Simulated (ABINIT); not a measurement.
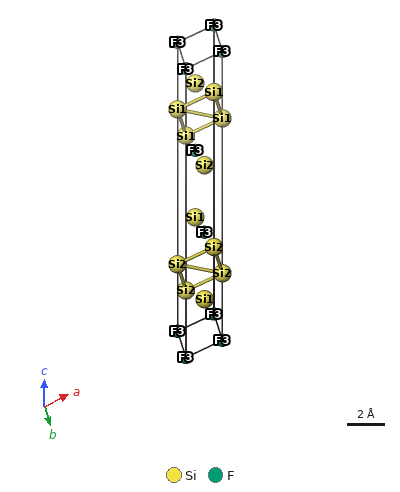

Figure 1. The structure (ball-and-stick view of the cell 3 times as large as that of the calculation, set on its symmetry axes, seen at an oblique angle; atoms are numbered from 1 in the order of the input). An atom can appear more than once, as a periodic image.

# Run report: Si2F, positron calculation (part 1 of 2)

System: Si2F (R-3m, 3 atoms in the cell).
Method: Kohn-Sham DFT of a periodic cell, PBEsol, JTH PAW PBE v2.0, no spin polarisation (ABINIT 10.8.3).

The structure was built on a prototype by a generator; it need not be a known phase.

## Input
```
ndtset 2

pp_dirpath "./"
pseudos "Si.GGA_PBE-JTH.xml, F.GGA_PBE-JTH.xml"

acell 6.6003266358 6.6003266358 6.6003261342 Angstrom
rprim
     0.1997598108     0.1153321710     0.9730336625
    -0.1997598108     0.1153321710     0.9730336625
     0.0000000000    -0.2306628444     0.9730337364
ntypat 2
znucl 14 9
natom 3
typat 1 1 2
xred
   0.7681400000   0.7681400000   0.7681400000
   0.2318600000   0.2318600000   0.2318600000
            0.0            0.0            0.0

ecut 625.861884 eV
pawecutdg 45.0

ixc -116133

nstep 80

iomode 3
prteig 0
prtebands 0
prtwf 0

kptopt1 1
ngkpt1 8 8 8
nshiftk1 1
shiftk1 0.0 0.0 0.0
nband1 12
occopt1 3
tsmear1 0.05 eV
tolvrs1 1.0e-10
prtden1 1

positron2 1
ixcpositron2 1
getden2 1
kptopt2 0
nkpt2 1
kpt2 0.0 0.0 0.0
nband2 1
occopt2 2
occ2 1.0
posocc2 1.0
toldfe2 1.0e-7
nline2 10
nnsclo2 2
optforces2 0
optstress2 0
prtden2 0
```

Machine: 1 thread of Arm Neoverse V1, 24 GiB of memory available, shared host.

Launched with:
```bash
abinit run.abi > log 2>&1
```

## Log
```
.Version 10.8.3 of ABINIT
 DATASET    1 : space group R-3 m (#166); Bravais hR (rhombohedral)
================================================================================
 Values of the parameters that define the memory need for DATASET  1.
     intxc =       0    ionmov =       0      iscf =      17    lmnmax =       8
     lnmax =       4     mgfft =      54  mpssoang =       2    mqgrid =    3001
     natom =       3  nloc_mem =       2    nspden =       1   nspinor =       1
    nsppol =       1      nsym =      12    n1xccc =       1    ntypat =       2
    occopt =       3   xclevel =       2
       mpw =        1409          nfft =      157464          nkpt =          65
 PAW method is used; the additional fine FFT grid is defined by:
   mgfftf=        80    nfftf =    512000
================================================================================
================================================================================

 DATASET    2 : space group R-3 m (#166); Bravais hR (rhombohedral)
================================================================================
 Values of the parameters that define the memory need for DATASET  2.
     intxc =       0    ionmov =       0      iscf =      17    lmnmax =       8
     lnmax =       4     mgfft =      54  mpssoang =       2    mqgrid =    3001
     natom =       3  nloc_mem =       2    nspden =       1   nspinor =       1
    nsppol =       1      nsym =      12    n1xccc =       1    ntypat =       2
    occopt =       2   xclevel =       2
       mpw =         707          nfft =      157464          nkpt =           1
 PAW method is used; the additional fine FFT grid is defined by:
   mgfftf=        80    nfftf =    512000
================================================================================
================================================================================

--------------------------------------------------------------------------------
------------- Echo of variables that govern the present computation ------------
--------------------------------------------------------------------------------
 -outvars: echo values of preprocessed input variables --------
            acell      1.2472809367E+01  1.2472809367E+01  1.2472809367E+01 Bohr
              amu      2.80855000E+01  1.89984032E+01
             ecut      2.30000000E+01 Hartree
           getden1          0
           getden2          1
                       outvar_i_n : Printing only first  50 k-points.
              ixc     -116133
           jdtset        1    2
                       outvar_i_n : Printing only first  50 k-points.
           kptopt1          1
           kptopt2          0
         kptrlatt        8    0    0      0    8    0      0    0    8
          kptrlen1     3.98651070E+01
          kptrlen2     3.00000000E+01
            natom           3
            nband1         12
            nband2          1
           ndtset           2
            ngfft          54      54      54
          ngfftdg          80      80      80
             nkpt1         65
             nkpt2          1
            nline1          4
            nline2         10
           nnsclo1          0
           nnsclo2          2
            nstep          80
             nsym          12
           ntypat           2
                       prtocc : prtvol=0, do not print more k-points.
           occopt1          3
           occopt2          2
        optforces1          2
        optforces2          0
        optstress1          1
        optstress2          0
        pawecutdg      4.50000000E+01 Hartree
         positron1          0
         positron2          1
           prtden1          1
           prtden2          0
        prtebands           0
           prteig           0
            prtwf           0
            rprim      1.9975993945E-01  1.1533224528E-01  9.7303362727E-01
                      -1.9976018663E-01  1.1533181715E-01  9.7303362727E-01
                       2.4717954179E-07 -2.3066254729E-01  9.7303380685E-01
           shiftk1     0.00000000E+00  0.00000000E+00  0.00000000E+00
           shiftk2     5.00000000E-01  5.00000000E-01  5.00000000E-01
          spgroup         166
           toldfe1     0.00000000E+00 Hartree
           toldfe2     1.00000000E-07 Hartree
           tolvrs1     1.00000000E-10
           tolvrs2     0.00000000E+00
           tsmear1     1.83746611E-03 Hartree
           tsmear2     1.00000000E-02 Hartree
            typat      1  1  2
           useylm           1
                       outvars : Printing only first  50 k-points.
           xangst      1.9167446137E-17  7.6816685820E-06  1.4799768743E+01
                       3.8663099796E-17  2.3186810703E-06  4.4672512572E+00
                       0.0000000000E+00  0.0000000000E+00  0.0000000000E+00
            xcart      3.6221223732E-17  1.4516249810E-05  2.7967509651E+01
                       7.3062669793E-17  4.3816721962E-06  8.4418814118E+00
                       0.0000000000E+00  0.0000000000E+00  0.0000000000E+00
             xred      7.6814000000E-01  7.6814000000E-01  7.6814000000E-01
                       2.3186000000E-01  2.3186000000E-01  2.3186000000E-01
                       0.0000000000E+00  0.0000000000E+00  0.0000000000E+00
            znucl       14.00000    9.00000

================================================================================

 chkinp: Checking input parameters for consistency, jdtset=   1.

 chkinp: Checking input parameters for consistency, jdtset=   2.

================================================================================
== DATASET  1 ==================================================================

--- !DatasetInfo
iteration_state: {dtset: 1, }
dimensions: {natom: 3, nkpt: 65, mband: 12, nsppol: 1, nspinor: 1, nspden: 1, mpw: 1409, }
cutoff_energies: {ecut:  23.0, pawecutdg:  45.0, }
electrons: {nelect:   1.50000000E+01, charge:   0.00000000E+00, occopt:   3.00000000E+00, tsmear:   1.83746611E-03, }
meta: {optdriver: 0, ionmov: 0, optcell: 0, iscf: 17, paral_kgb: 0, }
...

 Real(R)+Recip(G) space primitive vectors, cartesian coordinates (Bohr,Bohr^-1):
 R(1)=  2.4915676  1.4385171 12.1364629  G(1)=  0.2006766  0.1158610  0.0274654
 R(2)= -2.4915707  1.4385118 12.1364629  G(2)= -0.2006769  0.1158606  0.0274654
 R(3)=  0.0000031 -2.8770100 12.1364652  G(3)=  0.0000002 -0.2317215  0.0274656
 Unit cell volume ucvol=  2.6099290E+02 bohr^3
 Angles (23,13,12)=  2.30458571E+01  2.30458571E+01  2.30458571E+01 degrees

 Coarse grid specifications (used for wave-functions):

 getcut: wavevector=  0.0000  0.0000  0.0000  ngfft=  54  54  54
         ecut(hartree)=     23.000   => boxcut(ratio)=   2.00569

 Fine grid specifications (used for densities):

 getcut: wavevector=  0.0000  0.0000  0.0000  ngfft=  80  80  80
         ecut(hartree)=     45.000   => boxcut(ratio)=   2.12422

--- Pseudopotential description ------------------------------------------------
- pspini: atom type   1  psp file is ./Si.GGA_PBE-JTH.xml
 Pseudopotential format is: paw10
 basis_size (lnmax)=  4 (lmn_size=  8), orbitals=   0   0   1   1
 Spheres core radius: rc_sph= 1.90944987
 Shapefunction is BESSEL type: shapef(r,l)=aa(1,l)*jl(q(1,l)*r)+aa(2,l)*jl(q(2,l)*r)
 Radius for shape functions =  1.60149249
 Compensation charge density is not taken into account in XC energy/potential

- pspini: atom type   2  psp file is ./F.GGA_PBE-JTH.xml
 Pseudopotential format is: paw10
 basis_size (lnmax)=  4 (lmn_size=  8), orbitals=   0   0   1   1
 Spheres core radius: rc_sph= 1.40288605
 Shapefunction is SIN type: shapef(r)=[sin(pi*r/rshp)/(pi*r/rshp)]**2
 Radius for shape functions =  1.20455331
 Compensation charge density is not taken into account in XC energy/potential

   2.27695561E+02                                ecore*ucvol(ha*bohr**3)
--------------------------------------------------------------------------------

================================================================================

--- !BeginCycle
iteration_state: {dtset: 1, }
solver: {iscf: 17, nstep: 80, nline: 4, wfoptalg: 10, }
tolerances: {tolvrs: 1.00E-10, }
...

     iter   Etot(hartree)      deltaE(h)  residm     nres2
 ETOT  1  -32.211922776252    -3.221E+01 2.924E-01 5.706E+01
 ETOT  2  -32.244326729265    -3.240E-02 2.059E-02 5.633E+01
 ETOT  3  -32.235975332768     8.351E-03 4.189E-03 2.141E+00
 ETOT  4  -32.235673585689     3.017E-04 1.510E-03 4.584E-01
 ETOT  5  -32.235726974135    -5.339E-05 7.547E-04 1.219E-01
 ETOT  6  -32.235701200229     2.577E-05 7.796E-04 1.631E-03
 ETOT  7  -32.235704907301    -3.707E-06 2.982E-04 2.678E-03
 ETOT  8  -32.235704565498     3.418E-07 2.348E-04 2.352E-04
 ETOT  9  -32.235704566403    -9.049E-10 1.112E-04 1.900E-05
 ETOT 10  -32.235704582531    -1.613E-08 8.678E-05 6.749E-06
 ETOT 11  -32.235704585798    -3.267E-09 8.552E-05 1.845E-06
 ETOT 12  -32.235704586687    -8.889E-10 1.061E-04 2.309E-07
 ETOT 13  -32.235704586898    -2.113E-10 8.974E-05 3.226E-07
 ETOT 14  -32.235704586860     3.791E-11 9.699E-05 2.296E-08
 ETOT 15  -32.235704586870    -9.294E-12 7.149E-05 3.341E-11

 At SCF step   15       nres2   =  3.34E-11 < tolvrs=  1.00E-10 =>converged.

 Cartesian components of stress tensor (hartree/bohr^3)
  sigma(1 1)=  8.06614027E-05  sigma(3 2)=  7.92364905E-11
  sigma(2 2)=  8.06614027E-05  sigma(3 1)=  0.00000000E+00
  sigma(3 3)=  2.33321176E-04  sigma(2 1)=  0.00000000E+00

--- !ResultsGS
iteration_state: {dtset: 1, }
comment   : Summary of ground state results
lattice_vectors:
- [  2.4915676,   1.4385171,  12.1364629, ]
- [ -2.4915707,   1.4385118,  12.1364629, ]
- [  0.0000031,  -2.8770100,  12.1364652, ]
lattice_lengths: [  12.47281,   12.47281,   12.47281, ]
lattice_angles: [ 23.046,  23.046,  23.046, ] # degrees, (23, 13, 12)
lattice_volume:   2.6099290E+02
convergence: {deltae: -9.294E-12, res2:  3.341E-11, residm:  7.149E-05, diffor: null, }
etotal    :  -3.22357046E+01
entropy   :   0.00000000E+00
fermie    :   2.63925678E-01
cartesian_stress_tensor: # hartree/bohr^3
- [  8.06614027E-05,   0.00000000E+00,   0.00000000E+00, ]
- [  0.00000000E+00,   8.06614027E-05,   7.92364905E-11, ]
- [  0.00000000E+00,   7.92364905E-11,   2.33321176E-04, ]
pressure_GPa:  -3.8703E+00
xred      :
- [  7.6814E-01,   7.6814E-01,   7.6814E-01, Si]
- [  2.3186E-01,   2.3186E-01,   2.3186E-01, Si]
- [  0.0000E+00,   0.0000E+00,   0.0000E+00,  F]
cartesian_forces: # hartree/bohr
- [ -7.24937614E-19,   8.55824514E-10,   1.64886115E-03, ]
- [  7.24937614E-19,  -8.55824514E-10,  -1.64886115E-03, ]
- [ -0.00000000E+00,  -0.00000000E+00,  -0.00000000E+00, ]
force_length_stats: {min:   0.00000000E+00, max:   1.64886115E-03, mean:   1.09924077E-03, }
...

 Integrated electronic density in atomic spheres:
 ------------------------------------------------
 Atom  Sphere_radius  Integrated_density
    1        1.90945          1.40990567
    2        1.90945          1.40990567
    3        1.40289          5.60507375

================================================================================

 ----iterations are completed or convergence reached----

 Mean square residual over all n,k,spin=   17.630E-08; max=  71.486E-06
 reduced coordinates (array xred) for    3 atoms
       0.768140000000      0.768140000000      0.768140000000
       0.231860000000      0.231860000000      0.231860000000
       0.000000000000      0.000000000000      0.000000000000
 rms dE/dt=  1.6339E-02; max dE/dt=  2.0011E-02; dE/dt below (all hartree)
    1      -0.020011343511     -0.020011343511     -0.020011343511
    2       0.020011343511      0.020011343511      0.020011343511
    3       0.000000000000      0.000000000000      0.000000000000

 cartesian coordinates (angstrom) at end:
    1      0.00000000000000     0.00000768166858    14.79976874285895
    2      0.00000000000000     0.00000231868107     4.46725125721779
    3      0.00000000000000     0.00000000000000     0.00000000000000

 cartesian forces (hartree/bohr) at end:
    1     -0.00000000000000     0.00000000085582     0.00164886115318
    2      0.00000000000000    -0.00000000085582    -0.00164886115318
    3     -0.00000000000000    -0.00000000000000    -0.00000000000000
 frms,max,avg= 7.7728060E-04 1.6488612E-03   0.000E+00  0.000E+00  0.000E+00 h/b
```

Cost: the ABINIT run behind this (3 atoms in its input) took 3 min of wall time on one thread of Arm Neoverse V1. The machine was shared with other jobs, which can slow a run.
